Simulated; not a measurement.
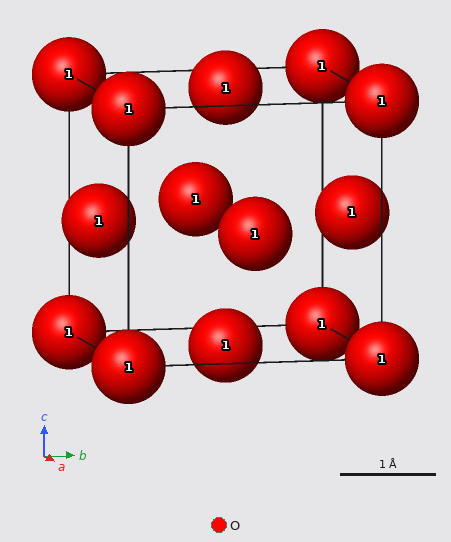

The input geometry (ball-and-stick view of the cell 4 times as large as that of the calculation, set on its symmetry axes, seen slightly off an axis; atoms are numbered from 1 in the order of the input). An atom can appear more than once, as a periodic image.

**O: geometry relaxation**

The run: geometry relaxation of O (1 atom in the cell). Method and program: DFT, LDA, all-electron LAPW, scalar-relativistic, no spin polarisation.

It belongs to a series of runs on one base structure; here: fcc relaxed under pressure, LAPW. Figures and captions count atoms from 1; the log counts them from 0 in places.

## Input
```yaml
crystal:
  lattice:
    - [0.0, 1.3700694532, 1.3700694532]
    - [1.3700694532, 0.0, 1.3700694532]
    - [1.3700694532, 1.3700694532, 0.0]
  atoms:
    - { symbol: O, position: [0.0, 0.0, 0.0] }
kpoints:
  mp_grid: { grid: [21, 21, 21] }
scf:
  occupations: { method: fermi_dirac, width: 0.05 }
hamiltonian:
  xc: lda
  pseudopotentials: { kind: all_electron, lapw: { basis_error: 0.0005 } }
output:
  forces: true
  stress: true
  eigenvalues: true
relax:
  f_tol: 0.005
  max_steps: 12
  cell: { p_target: 140.0, stress_tol: 0.07 }
```

Launched with:
```bash
dft run input.yaml --threads 1 --pin off --max-ram 3584MiB --backend cpu --events-out ev --progress --plain --runs-dir out
```

## Output
```
The last accepted step is kept in [file] (removed where the run ends without a failure and the disk answers)
LAPW: plane waves up to 10.403 Å⁻¹, error target 5.0e-4 eV per atom; small_component_spin mean_spin; O in spheres of 0.940 Å, 8 of its electrons in bands, Dirac shells [] (how accurate: hamiltonian.pseudopotentials.lapw.basis_error, Limitations)
Engine: dft, aarch64-unknown-linux-gnu
Pseudopotentials: kind: all_electron
Pseudopotential: O, LAPW, valence charge 8, lapw/all_electron/scalar/gaussian/O, Koelling and Harmon's equation, gaussian nucleus
Functional definition: SPW92
  exchange = slater_x
  correlation = pw_c
Crystal: 1 atoms, lattice volume = 5.143 Å³
Basis set: ecut = 412.28668740605974 eV, 113 PW (Γ), exchange–correlation at level 2
Bands: 8, of which v1, the nominal top of the filled ones, is band 4 counted from 1 (3 counted from 0)
Symmetry: 48 space group operations
Space group: Fm-3m (ITA 225), of the structure as read, at distance tolerance 1.7e-5 Å
k-points: 286 of 9261
Non-local potential: O, projectors of the file, none
Initial density: superposition of atomic densities (chi_scale 0.1, normalization cell)
Initial wavefunctions: plane waves of lowest kinetic energy (no species holds an atomic orbital)
Functional: x = slater, c = lda
iter 1 solved again at ethr=9.49e-5 eV; its pass at ethr=1.00e-1 eV (dr2=7.59e-3 eV) is discarded
SCF iter   1: F=—  HF=-2030.425355 eV  |F-HF|=—  |Δ(HF+E_count)|=         —  Δρ=2.02e-2  dr2=7.58e-3  ethr=9.49e-5  ⟨swp⟩=3.5  Hψ=19003  notcnv=0
preconditioner: auto → none  [metal: Δε(μ)=0.040 eV  Ē_g=32.642 eV  σ=0.050 eV  W_gap=0.20  n_scr=0 (ndim 8)  ℏωp=40.1 eV  f_vac=0.000  D(μ)=0.67/eV (n_scr^D=14)]
SCF iter   2: F=—  HF=-2030.408579 eV  |F-HF|=—  |Δ(HF+E_count)|=   1.68e-2  Δρ=7.50e-3  dr2=1.06e-3  ethr=9.48e-5  ⟨swp⟩=2.0  Hψ=6688  notcnv=0
iter 3 solved again at ethr=7.72e-7 eV; its pass at ethr=1.33e-5 eV (dr2=6.18e-5 eV) is discarded
SCF iter   3: F=—  HF=-2030.407974 eV  |F-HF|=—  |Δ(HF+E_count)|=   6.05e-4  Δρ=1.82e-3  dr2=6.17e-5  ethr=7.72e-7  ⟨swp⟩=2.0  Hψ=10606  notcnv=0
SCF iter   4: F=-2030.407970 eV  HF=-2030.407970 eV  |F-HF|=5.11e-9  |Δ(HF+E_count)|=   3.34e-6  Δρ=2.49e-5  dr2=7.33e-9  ethr=7.71e-7  ⟨swp⟩=2.0  Hψ=6018  notcnv=0
SCF 1 converged in 4 iterations: F = -2030.407970 eV  dr2 = 7.33e-9
relax step   1: F+E_penalty+E_count = -2030.40797028 eV  Δ(F+E_penalty+E_count) = +0.000e0 eV  max|allowed force component| = 0.000e0 eV/Å  Δτ_max = 0.0000 Å  P = +140.072 GPa  Ω = 5.143 Å³  (4 SCF iters, accepted)
Crystal: 1 atoms, lattice volume = 5.144 Å³
Basis set: ecut = 412.26356867009 eV, 113 PW (Γ), exchange–correlation at level 2
Initial density: handed on by an earlier stage of this run
Initial wavefunctions: those handed on with the density
iter 1 solved again at ethr=6.49e-11 eV; its pass at ethr=1.00e-1 eV (dr2=5.19e-9 eV) is discarded
SCF iter   1: F=—  HF=-2030.408348 eV  |F-HF|=—  |Δ(HF+E_count)|=         —  Δρ=2.28e-5  dr2=5.27e-9  ethr=6.49e-11  ⟨swp⟩=4.7  Hψ=13673  notcnv=0
preconditioner: auto → none  [metal: Δε(μ)=0.039 eV  Ē_g=32.561 eV  σ=0.050 eV  W_gap=0.19  n_scr=0 (ndim 8)  ℏωp=40.1 eV  f_vac=0.000  D(μ)=0.66/eV (n_scr^D=14)]
SCF iter   2: F=-2030.408348 eV  HF=-2030.408348 eV  |F-HF|=1.01e-9  |Δ(HF+E_count)|=   1.25e-9  Δρ=1.19e-5  dr2=1.53e-9  ethr=6.49e-11  ⟨swp⟩=2.0  Hψ=6018  notcnv=0
SCF 2 converged in 2 iterations: F = -2030.408348 eV  dr2 = 1.53e-9
relax step   2: F+E_penalty+E_count = -2030.40834846 eV  Δ(F+E_penalty+E_count) = -3.782e-4 eV  max|allowed force component| = 0.000e0 eV/Å  Δτ_max = 0.0000 Å  P = +140.012 GPa  Ω = 5.144 Å³  (2 SCF iters, accepted)
iter 1 solved again at ethr=1.91e-11 eV; its pass at ethr=1.00e-1 eV (dr2=1.53e-9 eV) is discarded
SCF iter   1: F=—  HF=-2030.408348 eV  |F-HF|=—  |Δ(HF+E_count)|=         —  Δρ=1.19e-5  dr2=1.53e-9  ethr=1.91e-11  ⟨swp⟩=2.9  Hψ=12017  notcnv=0
SCF iter   2: F=-2030.408348 eV  HF=-2030.408348 eV  |F-HF|=3.23e-10  |Δ(HF+E_count)|=  9.52e-10  Δρ=6.18e-6  dr2=4.23e-10  ethr=1.91e-11  ⟨swp⟩=2.0  Hψ=6018  notcnv=0
SCF 3 converged in 2 iterations: F = -2030.408348 eV  dr2 = 4.23e-10
relax step   3: F+E_penalty+E_count = -2030.40834846 eV  Δ(F+E_penalty+E_count) = +1.226e-10 eV  max|allowed force component| = 0.000e0 eV/Å  Δτ_max = 0.0000 Å  P = +140.011 GPa  Ω = 5.144 Å³  stress off target by 1.14e-2 GPa  SCF on the basis re-selected at this cell (its energy is not comparable with the rows above)  (2 SCF iters)
basis re-selected at this cell: Δ(F+E_penalty+E_count) = +1.226e-10 eV, ΔP = -0.000 GPa vs the last step (what re-selecting the basis moved, after the strain that the cell walked since its last selection, with what the two solves' SCF thresholds leave and, on support functions, any second-order correction that the steps lacked; it is no measure of the basis error at this ecutwfc). This SCF's stress stands 1.14e-2 GPa from its target on what of the cell is left free (relax.cell.stress_tol is 7.00e-2 GPa) and its largest allowed force component is 0.00e0 eV/Å (relax.f_tol is 5.00e-3 eV/Å): within both
SCF converged after 2 iterations
Free energy (F): -2030.408348 eV
Harris-Foulkes:  -2030.408348 eV  (|F-HF|=3.23e-10)
Internal energy: -2030.402796 eV  (E = F + TS)
E sigma→0 (E₀):  -2030.405572 eV
Entropy (-TS):   -0.005553 eV (-5.553 meV/atom)
Fermi energy:    13.054518 eV
--- Per-component energies (eV) ---
  E_band       = -960.255360
  E_kinetic    = 2036.889922
  E_xc         = -218.094193
  E_electrostatic = -3849.198525  (all electrons and nuclei)
  E_smearing   = -0.005553  (= −TS)
  E_closure    = 0.000000  (closes the sum)
  E_atoms      = -2027.964494  (free atoms, spherical and without spin; not in F)
  Σ components = -2030.408348   (vs F -2030.408348, Δ=0.00e0)
  Basis errors (estimates in eV, not in F): energy 1.2e-4 per atom: plane waves 1.2e-4 (6.3e-5 summed), levels above the bands 0.0e0, relativity 1.8e-9, radial functions 1.3e-7, core shells 0.0e0; eigenvalues (radial functions only) 4.4e-5; not estimated: angular momenta, meshes, grids; target (lapw.basis_error) 5.0e-4; muffin-tin radii O 0.940 Å
--- Forces (eV/Å), atoms counted from 1 ---
  atom   1  O     -0.00000000    -0.00000000    -0.00000000
  max |Σ_I F_I| component: 1.73e-31 eV/Å
--- Stress (GPa, compression-positive) ---
      140.011437       0.000000      -0.000000
        0.000000     140.011437       0.000000
       -0.000000       0.000000     140.011437
  P = ⅓ Tr σ = 140.0114 GPa (1400.114 kbar)
--- Band table (eV; the first three rows and the last of 286) ---
  k-point 0: bands = ["-491.0690", "-14.0104", "16.4710", "16.4710", "16.4710", "41.3528", "53.2596", "53.2596"]
  k-point 1: bands = ["-491.0690", "-13.9045", "16.2008", "16.4347", "16.4347", "41.4414", "51.9603", "53.3899"]
  k-point 2: bands = ["-491.0690", "-13.5877", "15.4109", "16.3302", "16.3302", "41.6846", "49.7372", "53.7207"]
  k-point 285: bands = ["-491.0690", "-1.7754", "6.1918", "6.8748", "9.9809", "35.8949", "44.9095", "46.0788"]
--- Relaxed structure (2 steps of the walk, 2 accepted, 1 SCFs on fresh bases) ---
  F+E_penalty+E_count = -2030.40834846 eV   max|allowed force component| = 0.000e0 eV/Å   (the final SCF, on the basis selected at the relaxed cell)
  cell:  # Å, volume = 5.1439 Å³
    - [-1.8470723619246513e-34, 1.3701078677390401, 1.3701078677390401]
    - [1.3701078677390401, -2.6750703172701844e-34, 1.3701078677390401]
    - [1.3701078677390401, 1.3701078677390401, -9.553822561679231e-35]
  atoms:
    - { symbol: O, position: [0.0, 0.0, 0.0] }
```

## Trajectory as extended XYZ (Å, eV, eV/Å), 3 frames, from step=1 to step=3
```
1
Lattice="0.0000 1.3701 1.3701 1.3701 0.0000 1.3701 1.3701 1.3701 0.0000" Properties=species:S:1:pos:R:3:forces:R:3 step=1 energy=-2030.40797 pressure_GPa=140.07
O     0.0000    0.0000    0.0000    0.0000   0.0000   0.0000
1
Lattice="0.0000 1.3701 1.3701 1.3701 0.0000 1.3701 1.3701 1.3701 0.0000" Properties=species:S:1:pos:R:3:forces:R:3 step=2 energy=-2030.40835 pressure_GPa=140.01
O     0.0000    0.0000    0.0000    0.0000   0.0000   0.0000
1
Lattice="0.0000 1.3701 1.3701 1.3701 0.0000 1.3701 1.3701 1.3701 0.0000" Properties=species:S:1:pos:R:3:forces:R:3 step=3 energy=-2030.40835 pressure_GPa=140.01
O     0.0000    0.0000    0.0000    0.0000   0.0000   0.0000
```

## Summary

| quantity | value |
| --- | --- |
| outcome | converged |
| space group (tolerance 0.01 Å) | Fm-3m (225) |
| electrons in bands (core shells apart) | 8 |
| free energy | −2030.4083 eV |
| Fermi energy | 13.055 eV |
| pressure | 140.01 GPa |
| final volume | 5.14 Å³ |
| largest force (length of the vector) at the end | under 0.001 eV/Å |
| final cell | a = 1.938 Å, b = 1.938 Å, c = 1.938 Å, α = 60.00°, β = 60.00°, γ = 60.00° |
| hardware | 1 thread of Arm Neoverse V2, 112 GiB of memory available, shared host |
| wall time | 14 s |
| peak memory | 0.3 GiB |

The cell was relaxed to the target pressure of the input; what is minimised is then the enthalpy E + pV.
